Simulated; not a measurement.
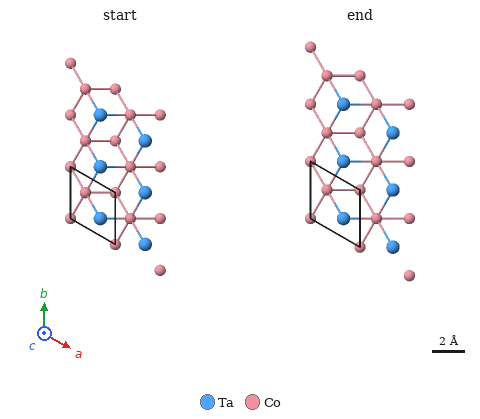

The structure of crystalline TaCo₃ (a generated structure, set up in P-6m2) (coarse preliminary run) before (left) and after (right) a relaxation, at one scale.

The picture is a ball-and-stick view of the cell of the calculation, repeated 2 × 3 × 1 with one cell outlined, seen along the c axis.

Method: DFT PBE, scalar-relativistic, plane waves, PAW. Settings: plane-wave cutoff 420 eV; k-point mesh 6 × 6 × 4; occupations gaussian; smearing width 0.1 eV; collinear spin; cell and atoms relaxed; force threshold 0.04 eV/Å; at most 70 steps.

Q: Summarise the run.

A: After 6 accepted moves (8 points after the start) the energy has fallen by 293 meV per atom. Largest force component: 2.7 eV/Å at the start, 0.0047 eV/Å at the end. The pressure goes from 22.55 to 0.12 GPa. At 2 points the geometry stayed and the basis and grid were re-selected for the new cell (energy shift of 10.1 meV per atom at most each time). The largest moves relative to the cell, 0.12 Å, are those of Co atoms. Ta stays in place. Cell: a = b 3.319 → 3.662 Å (+10.3 %), c 5.450 → 4.844 Å (−11.1 %). Volume +8.2 %. Near-neighbour distances that change, for instance: Co–Co 2.853 → 2.296 Å, Ta–Ta 3.319 → 3.662 Å, Co–Ta 2.315 → 2.469 Å, Co–Co 2.597 → 2.548 Å. Among the angles between lasting bonds that change: Co–Co–Co 73.3° → 57.0°, Co–Co–Co 88.0° → 99.1°, Co–Ta–Co 68.3° → 62.1°. The space group stays P-6m2 (No. 187). The run took 25 s on 4 threads of Arm Neoverse V2 (shared host), peak memory 0.42 GiB.
